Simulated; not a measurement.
Geometry relaxation of Cl (part 1 of 2)

Cl (Cmce, 4 atoms in the cell), computed with DFT PBE+D3(BJ), scalar-relativistic, plane waves, PAW, no spin polarisation.

The structure was built on a prototype by a generator; it need not be a known phase. Figures and captions count atoms from 1; the log counts them from 0 in places.

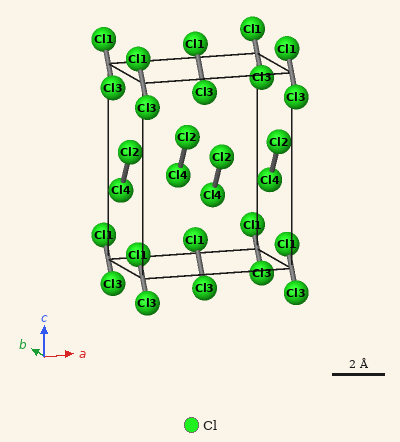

The input geometry (ball-and-stick view of the cell 2 times as large as that of the calculation, set on its symmetry axes, seen slightly off an axis; atoms are numbered from 1 in the order of the input).

**Input file**
```yaml
crystal:
  lattice:
    - [3.0814065153, -2.0287925444, 0.0]
    - [3.0814065153, 2.0287925444, 0.0]
    - [0.0, 0.0, 7.8029220437]
  atoms:
    - { symbol: Cl, position: [0.8665094494, 0.1334905506, 0.1106232525] }
    - { symbol: Cl, position: [0.6334905506, 0.3665094494, 0.6106232525] }
    - { symbol: Cl, position: [0.1334905506, 0.8665094494, 0.8893767475] }
    - { symbol: Cl, position: [0.3665094494, 0.6334905506, 0.3893767475] }
basis:
  ecutwfc: 420
kpoints:
  mp_grid: { grid: [8, 8, 4] }
hamiltonian:
  xc: pbe
  dispersion: d3bj
scf:
  occupations: { method: fixed }
output:
  forces: true
  stress: true
  eigenvalues: true
  write_density: true
  write_potential: true
  elf: true
  volumetric_format: npy
relax:
  adjacent_minimum: "off"
  f_tol: 0.002
  max_steps: 60
  cell: { stress_tol: 0.02, p_target: 1.15 }
```

Machine: 2 threads of AMD EPYC (Zen 3), 64 GiB of memory available, shared host.

Launch command:
```bash
dft run input.yaml --threads 2 --pin off --max-ram 5120MiB --backend cpu --events-out ev --progress --plain --runs-dir out
```

**Log**
```
Engine: dft, x86_64-unknown-linux-gnu
Pseudopotentials: kind: paw
Pseudopotential: Cl, paw, valence charge 7, recommended cutoff 420 eV (normal), Cl.paw
Functional definition: PBE
  parameter kappa = 0.804
  parameter beta = 0.06672455060314922
  exchange = pbe_x(kappa = kappa, mu = beta*pi^2/3)
  correlation = pbe_c(beta = beta)
Crystal: 4 atoms, lattice volume = 97.560 Å³
Basis set: ecut = 420 eV, 1915 PW (Γ), exchange–correlation on 50×50×108 points (8 copies of the dense FFT grid, shifted against one another)
Bands: 18, of which v1, the nominal top of the filled ones, is band 14 counted from 1 (13 counted from 0)
Symmetry: 8 space group operations
Space group: Cmce (ITA 64), of the structure as read, at distance tolerance 4.6e-5 Å
k-points: 63 of 256
Non-local potential: Cl, projectors of the file, l = 0: 2, l = 1: 2, l = 2: 2
PAW form: soft (Blöchl's): semilocal exchange-correlation on the pseudo side does not see the compensation charge
PAW one-centre angular grid: Cl, 110 points (default); XC on 64 Gauss nodes
Initial density: superposition of atomic densities (neutral atoms: chi_scale 0, normalization atom), corrected by the library's trained network
Initial wavefunctions: pseudopotential atomic-orbital guess
Functional: x = pbe(κ = 0.804, μ = 0.2195149727645171), c = pbe(β = 0.06672455060314922)
SCF iter   1: F=—  HF=-4318.519798 eV  |F-HF|=—  |Δ(HF+E_count)|=         —  Δρ=1.65e-3  dr2=1.33e-3  ethr=1.77e-3  ⟨swp⟩=4.2  Hψ=5192  notcnv=0  defer=126
preconditioner: auto → Resta (q_TF=auto, 2.216 Å⁻¹)  ε∞=4.0  [insulator: Δε(μ)=2.294 eV  Ē_g=11.555 eV  n_scr=22 (ndim 8)  ℏωp=19.9 eV  f_vac=0.000  ε∞_Penn≈4.0]
SCF iter   2: F=—  HF=-4318.520237 eV  |F-HF|=—  |Δ(HF+E_count)|=   4.39e-4  Δρ=9.41e-4  dr2=5.23e-4  ethr=4.75e-6  ⟨swp⟩=2.0  Hψ=2645  notcnv=0  defer=126
SCF iter   3: F=—  HF=-4318.520300 eV  |F-HF|=—  |Δ(HF+E_count)|=   6.34e-5  Δρ=2.79e-4  dr2=8.40e-5  ethr=1.87e-6  ⟨swp⟩=2.0  Hψ=2142  notcnv=0  defer=126
SCF iter   4: F=—  HF=-4318.520293 eV  |F-HF|=—  |Δ(HF+E_count)|=   6.77e-6  Δρ=1.16e-4  dr2=1.21e-5  ethr=3.00e-7  ⟨swp⟩=2.2  Hψ=1786  notcnv=0  defer=109
SCF iter   5: F=—  HF=-4318.520293 eV  |F-HF|=—  |Δ(HF+E_count)|=   7.20e-7  Δρ=1.80e-5  dr2=3.48e-7  ethr=4.32e-8  ⟨swp⟩=2.8  Hψ=2242  notcnv=0  defer=115
SCF iter   6: F=-4318.520293 eV  HF=-4318.520293 eV  |F-HF|=2.36e-8  |Δ(HF+E_count)|=   4.06e-7  Δρ=7.39e-6  dr2=5.41e-8  ethr=3.57e-10  ⟨swp⟩=11.6  Hψ=9208  notcnv=0
SCF 1 converged in 6 iterations: F = -4318.520293 eV  dr2 = 5.41e-8
  greatest PAW one-centre occupation: 0.916 electrons in one spin orbital (limit 2), on the Cl atom at site 3 (counted from 0), in its partial waves of l = 0
relax step   1: F+E_penalty+E_count = -4318.52029298 eV  Δ(F+E_penalty+E_count) = +0.000e0 eV  max|allowed force component| = 3.786e-2 eV/Å  Δτ_max = 0.0000 Å  P = +1.104 GPa  Ω = 97.560 Å³  (6 SCF iters, dr2 threshold 1.00e-7 eV, accepted)
Crystal: 4 atoms, lattice volume = 97.787 Å³
Basis set: ecut = 420 eV, 1911 PW (Γ), exchange–correlation on 50×50×108 points (8 copies of the dense FFT grid, shifted against one another)
Initial density: handed on by an earlier stage of this run
Initial wavefunctions: those handed on with the density
iter 1 solved again at ethr=1.02e-6 eV; its pass at ethr=3.10e-3 eV (dr2=2.86e-4 eV) is discarded
SCF iter   1: F=—  HF=-4318.523089 eV  |F-HF|=—  |Δ(HF+E_count)|=         —  Δρ=8.47e-4  dr2=2.70e-4  ethr=1.02e-6  ⟨swp⟩=2.2  Hψ=6616  notcnv=0  defer=126
preconditioner: auto → Resta (q_TF=auto, 2.215 Å⁻¹)  ε∞=4.0  [insulator: Δε(μ)=2.300 eV  Ē_g=11.558 eV  n_scr=22 (ndim 8)  ℏωp=19.9 eV  f_vac=0.000  ε∞_Penn≈4.0]
SCF iter   2: F=—  HF=-4318.523062 eV  |F-HF|=—  |Δ(HF+E_count)|=   2.66e-5  Δρ=4.34e-4  dr2=6.79e-5  ethr=9.65e-7  ⟨swp⟩=1.1  Hψ=1214  notcnv=0  defer=126
SCF iter   3: F=—  HF=-4318.523092 eV  |F-HF|=—  |Δ(HF+E_count)|=   3.00e-5  Δρ=5.31e-5  dr2=1.85e-6  ethr=2.43e-7  ⟨swp⟩=2.5  Hψ=1963  notcnv=0  defer=3
SCF iter   4: F=-4318.523094 eV  HF=-4318.523094 eV  |F-HF|=4.33e-8  |Δ(HF+E_count)|=   1.16e-6  Δρ=9.00e-6  dr2=6.49e-8  ethr=6.29e-10  ⟨swp⟩=11.5  Hψ=9742  notcnv=0
SCF 2 converged in 4 iterations: F = -4318.523094 eV  dr2 = 6.49e-8
relax step   2: F+E_penalty+E_count = -4318.52309356 eV  Δ(F+E_penalty+E_count) = -2.801e-3 eV  max|allowed force component| = 1.675e-2 eV/Å  Δτ_max = 0.0056 Å  P = +1.128 GPa  Ω = 97.787 Å³  energy of the carried Pulay correction = -3.772e-6 eV  (4 SCF iters, dr2 threshold 1.76e-7 eV, accepted)
Crystal: 4 atoms, lattice volume = 97.975 Å³
Basis set: ecut = 420 eV, 1903 PW (Γ), exchange–correlation on 50×50×108 points (8 copies of the dense FFT grid, shifted against one another)
iter 1 solved again at ethr=1.45e-6 eV; its pass at ethr=3.10e-3 eV (dr2=4.05e-4 eV) is discarded
SCF iter   1: F=—  HF=-4318.525406 eV  |F-HF|=—  |Δ(HF+E_count)|=         —  Δρ=9.93e-4  dr2=4.00e-4  ethr=1.45e-6  ⟨swp⟩=2.0  Hψ=6584  notcnv=0  defer=126
preconditioner: auto → Resta (q_TF=auto, 2.214 Å⁻¹)  ε∞=3.9  [insulator: Δε(μ)=2.287 eV  Ē_g=11.562 eV  n_scr=22 (ndim 8)  ℏωp=19.9 eV  f_vac=0.000  ε∞_Penn≈3.9]
SCF iter   2: F=—  HF=-4318.525347 eV  |F-HF|=—  |Δ(HF+E_count)|=   5.96e-5  Δρ=5.00e-4  dr2=1.07e-4  ethr=1.43e-6  ⟨swp⟩=1.0  Hψ=1134  notcnv=0  defer=115
SCF iter   3: F=—  HF=-4318.525339 eV  |F-HF|=—  |Δ(HF+E_count)|=   7.66e-6  Δρ=4.60e-5  dr2=1.22e-6  ethr=3.81e-7  ⟨swp⟩=2.0  Hψ=1958  notcnv=0  defer=5
SCF iter   4: F=—  HF=-4318.525361 eV  |F-HF|=—  |Δ(HF+E_count)|=   2.16e-5  Δρ=8.74e-6  dr2=7.60e-8  ethr=2.61e-10  ⟨swp⟩=10.0  Hψ=9229  notcnv=0
SCF iter   5: F=-4318.525361 eV  HF=-4318.525361 eV  |F-HF|=2.86e-9  |Δ(HF+E_count)|=   3.40e-8  Δρ=2.05e-6  dr2=3.04e-9  ethr=2.61e-10  ⟨swp⟩=7.3  Hψ=6498  notcnv=0
SCF 3 converged in 5 iterations: F = -4318.525361 eV  dr2 = 3.04e-9
relax step   3: F+E_penalty+E_count = -4318.52536078 eV  Δ(F+E_penalty+E_count) = -2.267e-3 eV  max|allowed force component| = 3.316e-2 eV/Å  Δτ_max = 0.0026 Å  P = +1.192 GPa  Ω = 97.975 Å³  energy of the carried Pulay correction = -6.900e-6 eV  (5 SCF iters, dr2 threshold 7.30e-8 eV, accepted)
Crystal: 4 atoms, lattice volume = 98.179 Å³
Basis set: ecut = 420 eV, 1919 PW (Γ), exchange–correlation on 50×50×108 points (8 copies of the dense FFT grid, shifted against one another)
iter 1 solved again at ethr=7.62e-6 eV; its pass at ethr=3.10e-3 eV (dr2=2.13e-3 eV) is discarded
SCF iter   1: F=—  HF=-4318.528262 eV  |F-HF|=—  |Δ(HF+E_count)|=         —  Δρ=2.33e-3  dr2=2.12e-3  ethr=7.62e-6  ⟨swp⟩=2.5  Hψ=6436  notcnv=0  defer=126
preconditioner: auto → Resta (q_TF=auto, 2.214 Å⁻¹)  ε∞=3.9  [insulator: Δε(μ)=2.203 eV  Ē_g=11.555 eV  n_scr=22 (ndim 8)  ℏωp=19.8 eV  f_vac=0.000  ε∞_Penn≈3.9]
SCF iter   2: F=—  HF=-4318.527852 eV  |F-HF|=—  |Δ(HF+E_count)|=   4.10e-4  Δρ=1.17e-3  dr2=5.60e-4  ethr=7.57e-6  ⟨swp⟩=1.0  Hψ=1134  notcnv=0  defer=126
SCF iter   3: F=—  HF=-4318.527759 eV  |F-HF|=—  |Δ(HF+E_count)|=   9.31e-5  Δρ=9.16e-5  dr2=4.21e-6  ethr=2.00e-6  ⟨swp⟩=2.0  Hψ=1927  notcnv=0  defer=94
SCF iter   4: F=—  HF=-4318.527787 eV  |F-HF|=—  |Δ(HF+E_count)|=   2.82e-5  Δρ=1.51e-5  dr2=2.54e-7  ethr=1.50e-8  ⟨swp⟩=2.2  Hψ=1857  notcnv=0
SCF iter   5: F=-4318.527787 eV  HF=-4318.527787 eV  |F-HF|=1.20e-8  |Δ(HF+E_count)|=   2.01e-7  Δρ=3.61e-6  dr2=1.06e-8  ethr=3.56e-10  ⟨swp⟩=10.2  Hψ=9075  notcnv=0
SCF 4 converged in 5 iterations: F = -4318.527787 eV  dr2 = 1.06e-8
relax step   4: F+E_penalty+E_count = -4318.52778745 eV  Δ(F+E_penalty+E_count) = -2.427e-3 eV  max|allowed force component| = 2.205e-2 eV/Å  Δτ_max = 0.0098 Å  P = +1.165 GPa  Ω = 98.179 Å³  energy of the carried Pulay correction = -1.028e-5 eV  (5 SCF iters, dr2 threshold 9.97e-8 eV, accepted)
Crystal: 4 atoms, lattice volume = 97.873 Å³
Basis set: ecut = 420 eV, 1907 PW (Γ), exchange–correlation on 50×50×108 points (8 copies of the dense FFT grid, shifted against one another)
iter 1 solved again at ethr=2.48e-6 eV; its pass at ethr=3.10e-3 eV (dr2=6.95e-4 eV) is discarded
SCF iter   1: F=—  HF=-4318.525955 eV  |F-HF|=—  |Δ(HF+E_count)|=         —  Δρ=1.28e-3  dr2=6.67e-4  ethr=2.48e-6  ⟨swp⟩=2.0  Hψ=6580  notcnv=0  defer=126
preconditioner: auto → Resta (q_TF=auto, 2.215 Å⁻¹)  ε∞=4.0  [insulator: Δε(μ)=2.131 eV  Ē_g=11.550 eV  n_scr=22 (ndim 8)  ℏωp=19.9 eV  f_vac=0.000  ε∞_Penn≈4.0]
SCF iter   2: F=—  HF=-4318.525848 eV  |F-HF|=—  |Δ(HF+E_count)|=   1.07e-4  Δρ=6.43e-4  dr2=1.72e-4  ethr=2.38e-6  ⟨swp⟩=1.0  Hψ=1134  notcnv=0  defer=117
SCF iter   3: F=—  HF=-4318.525833 eV  |F-HF|=—  |Δ(HF+E_count)|=   1.52e-5  Δρ=5.81e-5  dr2=1.61e-6  ethr=6.16e-7  ⟨swp⟩=2.0  Hψ=1977  notcnv=0  defer=2
SCF iter   4: F=—  HF=-4318.525862 eV  |F-HF|=—  |Δ(HF+E_count)|=   2.88e-5  Δρ=1.14e-5  dr2=1.12e-7  ethr=5.76e-9  ⟨swp⟩=2.0  Hψ=1820  notcnv=0
SCF iter   5: F=-4318.525862 eV  HF=-4318.525862 eV  |F-HF|=5.12e-9  |Δ(HF+E_count)|=   4.48e-8  Δρ=2.33e-6  dr2=4.10e-9  ethr=2.13e-10  ⟨swp⟩=10.0  Hψ=8477  notcnv=0
SCF 5 converged in 5 iterations: F = -4318.525862 eV  dr2 = 4.10e-9
relax step   5: F+E_penalty+E_count = -4318.52586184 eV  Δ(F+E_penalty+E_count) = +1.926e-3 eV  max|allowed force component| = 3.432e-3 eV/Å  Δτ_max = 0.0032 Å  P = +1.145 GPa  Ω = 97.873 Å³  energy of the carried Pulay correction = -5.203e-6 eV  (5 SCF iters, dr2 threshold 5.97e-8 eV, accepted)
Crystal: 4 atoms, lattice volume = 97.815 Å³
Basis set: ecut = 420 eV, 1899 PW (Γ), exchange–correlation on 50×50×108 points (8 copies of the dense FFT grid, shifted against one another)
iter 1 solved again at ethr=3.09e-7 eV; its pass at ethr=3.10e-3 eV (dr2=8.65e-5 eV) is discarded
SCF iter   1: F=—  HF=-4318.525453 eV  |F-HF|=—  |Δ(HF+E_count)|=         —  Δρ=3.51e-4  dr2=4.38e-5  ethr=3.09e-7  ⟨swp⟩=3.1  Hψ=6367  notcnv=0  defer=126
preconditioner: auto → Resta (q_TF=auto, 2.215 Å⁻¹)  ε∞=4.0  [insulator: Δε(μ)=2.141 eV  Ē_g=11.553 eV  n_scr=22 (ndim 8)  ℏωp=19.9 eV  f_vac=0.000  ε∞_Penn≈4.0]
SCF iter   2: F=—  HF=-4318.525476 eV  |F-HF|=—  |Δ(HF+E_count)|=   2.32e-5  Δρ=1.83e-4  dr2=1.17e-5  ethr=1.56e-7  ⟨swp⟩=1.1  Hψ=1195  notcnv=0  defer=31
SCF iter   3: F=—  HF=-4318.525474 eV  |F-HF|=—  |Δ(HF+E_count)|=   2.03e-6  Δρ=1.51e-5  dr2=1.35e-7  ethr=4.18e-8  ⟨swp⟩=2.0  Hψ=1843  notcnv=0
SCF iter   4: F=—  HF=-4318.525481 eV  |F-HF|=—  |Δ(HF+E_count)|=   6.82e-6  Δρ=3.54e-6  dr2=8.41e-9  ethr=4.83e-10  ⟨swp⟩=2.7  Hψ=2080  notcnv=0
SCF iter   5: F=-4318.525481 eV  HF=-4318.525481 eV  |F-HF|=4.12e-10  |Δ(HF+E_count)|=   1.04e-8  Δρ=6.01e-7  dr2=4.20e-10  ethr=1.44e-11  ⟨swp⟩=8.0  Hψ=7546  notcnv=0
SCF 6 converged in 5 iterations: F = -4318.525481 eV  dr2 = 4.20e-10
relax step   6: F+E_penalty+E_count = -4318.52548082 eV  Δ(F+E_penalty+E_count) = +3.810e-4 eV  max|allowed force component| = 4.357e-3 eV/Å  Δτ_max = 0.0025 Å  P = +1.155 GPa  Ω = 97.815 Å³  energy of the carried Pulay correction = -4.247e-6 eV  (5 SCF iters, dr2 threshold 4.04e-9 eV, accepted)
Crystal: 4 atoms, lattice volume = 97.798 Å³
iter 1 solved again at ethr=1.03e-7 eV; its pass at ethr=3.10e-3 eV (dr2=2.88e-5 eV) is discarded
SCF iter   1: F=—  HF=-4318.525351 eV  |F-HF|=—  |Δ(HF+E_count)|=         —  Δρ=2.97e-4  dr2=3.25e-5  ethr=1.03e-7  ⟨swp⟩=2.2  Hψ=5386  notcnv=0  defer=121
preconditioner: auto → Resta (q_TF=auto, 2.215 Å⁻¹)  ε∞=4.0  [insulator: Δε(μ)=2.145 eV  Ē_g=11.553 eV  n_scr=22 (ndim 8)  ℏωp=19.9 eV  f_vac=0.000  ε∞_Penn≈4.0]
SCF iter   2: F=—  HF=-4318.525372 eV  |F-HF|=—  |Δ(HF+E_count)|=   2.17e-5  Δρ=1.49e-4  dr2=8.39e-6  ethr=1.03e-7  ⟨swp⟩=1.0  Hψ=1134  notcnv=0
SCF iter   3: F=—  HF=-4318.525369 eV  |F-HF|=—  |Δ(HF+E_count)|=   3.85e-6  Δρ=1.23e-5  dr2=1.03e-7  ethr=2.99e-8  ⟨swp⟩=1.1  Hψ=1198  notcnv=0
SCF iter   4: F=—  HF=-4318.525369 eV  |F-HF|=—  |Δ(HF+E_count)|=   9.13e-7  Δρ=3.28e-6  dr2=9.19e-9  ethr=3.67e-10  ⟨swp⟩=2.0  Hψ=1971  notcnv=0
SCF iter   5: F=-4318.525369 eV  HF=-4318.525369 eV  |F-HF|=1.62e-10  |Δ(HF+E_count)|=   6.67e-9  Δρ=1.03e-6  dr2=6.74e-10  ethr=4.24e-12  ⟨swp⟩=7.7  Hψ=7124  notcnv=0
SCF 7 converged in 5 iterations: F = -4318.525369 eV  dr2 = 6.74e-10
relax step   7: F+E_penalty+E_count = -4318.52536947 eV  Δ(F+E_penalty+E_count) = +1.114e-4 eV  max|allowed force component| = 2.501e-4 eV/Å  Δτ_max = 0.0018 Å  P = +1.148 GPa  Ω = 97.798 Å³  energy of the carried Pulay correction = -3.957e-6 eV  (5 SCF iters, dr2 threshold 1.19e-9 eV, accepted)
Initial wavefunctions: pseudopotential atomic-orbital guess (no wavefunctions were taken with the density)
iter 1 solved again at ethr=3.99e-7 eV; its pass at ethr=3.10e-3 eV (dr2=1.12e-4 eV) is discarded
SCF iter   1: F=—  HF=-4318.525365 eV  |F-HF|=—  |Δ(HF+E_count)|=         —  Δρ=1.79e-5  dr2=2.05e-8  ethr=3.99e-7  ⟨swp⟩=3.0  Hψ=8371  notcnv=0  defer=126
eigensolver tolerance schedule: the retry pair's looser diagonalisation over-reported the residual by 5447.23 of it (diagonalisation noise at 2.35 of the residual, at the tolerance the schedule requests for it); recorded, not acted on — ethr = c·dr2/N_el stays at c = 1.0e-1
preconditioner: auto → Resta (q_TF=auto, 2.215 Å⁻¹)  ε∞=4.0  [insulator: Δε(μ)=2.144 eV  Ē_g=11.553 eV  n_scr=22 (ndim 8)  ℏωp=19.9 eV  f_vac=0.000  ε∞_Penn≈4.0]
SCF iter   2: F=—  HF=-4318.525392 eV  |F-HF|=—  |Δ(HF+E_count)|=   2.74e-5  Δρ=9.23e-6  dr2=5.67e-9  ethr=7.33e-11  ⟨swp⟩=2.7  Hψ=2193  notcnv=0  defer=126
SCF iter   3: F=—  HF=-4318.525393 eV  |F-HF|=—  |Δ(HF+E_count)|=   1.30e-6  Δρ=1.11e-6  dr2=4.33e-10  ethr=2.02e-11  ⟨swp⟩=2.0  Hψ=1875  notcnv=0  defer=126
SCF iter   4: F=—  HF=-4318.525393 eV  |F-HF|=—  |Δ(HF+E_count)|=   1.01e-8  Δρ=2.63e-7  dr2=5.38e-11  ethr=1.55e-12  ⟨swp⟩=2.4  Hψ=2033  notcnv=0  defer=126
SCF iter   5: F=-4318.525393 eV  HF=-4318.525393 eV  |F-HF|=8.19e-12  |Δ(HF+E_count)|=  9.28e-11  Δρ=5.28e-8  dr2=2.17e-12  ethr=1.00e-12  ⟨swp⟩=9.0  Hψ=7318  notcnv=0
SCF 8 converged in 5 iterations: F = -4318.525393 eV  dr2 = 2.17e-12
relax step   8: F+E_penalty+E_count = -4318.52539339 eV  Δ(F+E_penalty+E_count) = -2.393e-5 eV  max|allowed force component| = 2.397e-4 eV/Å  Δτ_max = 0.0000 Å  P = +1.148 GPa  Ω = 97.798 Å³  stress off target by 4.60e-3 GPa  SCF on the basis re-selected at this cell (its energy is not comparable with the rows above)  (5 SCF iters)
```

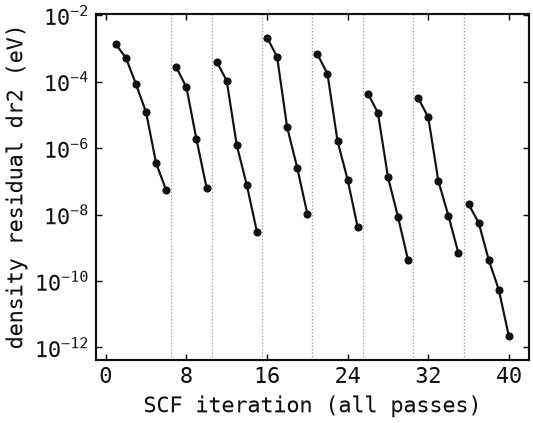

Convergence of the self-consistent field: density residual dr2 against the SCF iteration. The dotted lines part the SCF passes of the relaxation: geometry steps, rejected trials and re-solves on a re-selected basis. The 8 passes take 4 to 6 iterations each, 40 in all.

Time and hardware: the PBE+D3(BJ) cell relaxation behind this (4 atoms in its input) took 19 s (wall time) on 2 threads of AMD EPYC 7R43 (Zen 3). The machine was shared with other jobs. The program was a development build.
